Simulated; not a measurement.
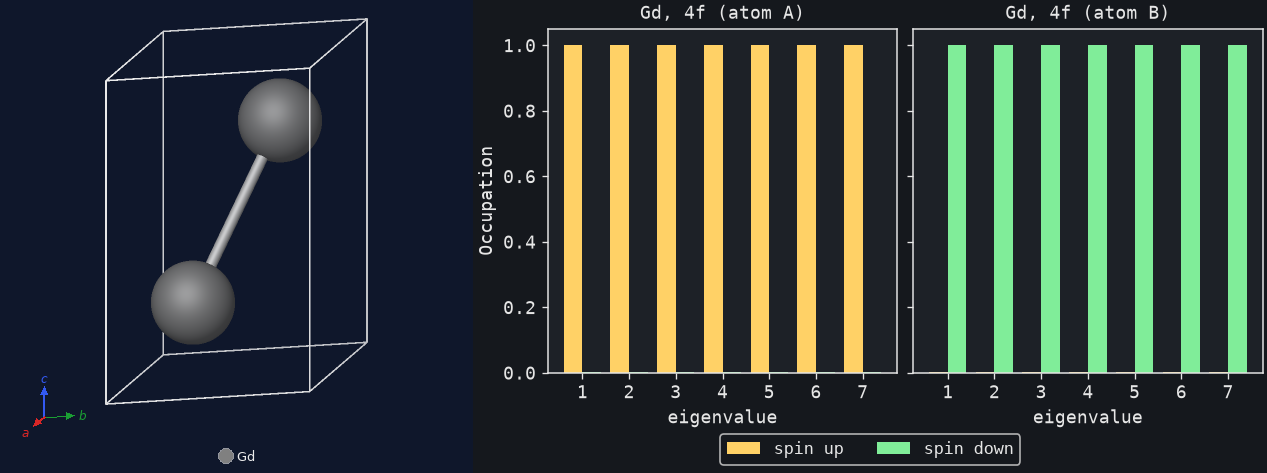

Eigenvalues of the local occupation matrix of the f shell, one panel for each unlike atom (Löwdin-orthogonalised atomic projectors). The structure is drawn too.

The input:

```
crystal:
  lattice:
    - [3.6399995402, 0.0, 0.0]
    - [-1.8199997701, 3.1523320716, 5.7803192698]
    - [0.0, 0.0, 11.5606385396]
  atoms:
    - { symbol: Gd, position: [0.3333333333, 0.6666666667, 0.0416666667], spin: 7.0 }
    - { symbol: Gd, position: [0.6666666667, 0.3333333333, 0.9583333333], spin: 7.0 }
    - { symbol: Gd, position: [0.3333333333, 0.6666666667, 0.5416666667], spin: -7.0 }
    - { symbol: Gd, position: [0.6666666667, 0.3333333333, 0.4583333333], spin: -7.0 }
basis:
  ecutwfc: 420
  ecutrho_ratio: 4
kpoints:
  mp_grid: { grid: [4, 4, 4] }
hamiltonian:
  xc: pbe
  hubbard: { sites: [{ species: Gd, l: f, u_eff: 6.0 }] }
scf:
  occupations: { method: gaussian, width: 0.05 }
output:
  forces: true
  stress: true
  eigenvalues: true
  populations: true
  hubbard: { sites: [{ species: Gd, l: f }] }
magnetization:
  spin_polarized: true
```

Launched with:
```bash
dft run input.yaml --threads 8 --pin off --max-ram 14336MiB --backend cpu --events-out ev --progress --plain --runs-dir out
```

How many states of the shell are filled, counting eigenvalues over 0.6?

Counting eigenvalues over 0.6 as filled, Gd (atom A) has 7 filled f states (f⁷), 7 up and 0 down; the eigenvalues sum to 7.0; Gd (atom B) has 7 filled f states (f⁷), 0 up and 7 down; the eigenvalues sum to 7.0.

The run may have settled in a state above the lowest, so this need not be the ground state. The k mesh is coarse for this system. Spin-orbit coupling is left out, which matters for Gd.

Timing: a run of the PBE+U single point behind this (4 atoms in its input) took 7 s of wall time on 8 threads of Intel Xeon 6975P-C (Granite Rapids), with a peak memory of 1 GiB. The host was shared, so the time is rough. The program was a development build.
